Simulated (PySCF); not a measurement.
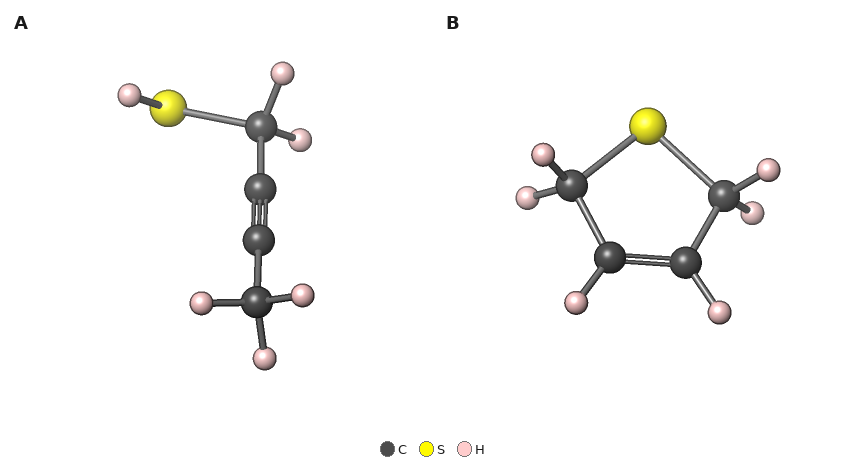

2 stationary structures of one formula. Geometries: PBE0-D3(BJ)/def2-SVP. Electronic energies: PBE0-D3(BJ)/def2-SVP (PySCF 2.14.0), without zero-point energy. No frequency run is at hand to confirm each as a minimum.

### Rank them by energy, lowest first.

B is lowest; A lies 1.376 eV above it. A is `CC#CCS`, B is `C1=CCSC1`.

Time and hardware: of two timed runs behind this (PBE0-D3(BJ)/def2-SVP geometry optimisation; inputs of 11 atoms), the shorter took 9.7 s of wall time and the longer 14 s, on one thread (processor not recorded).
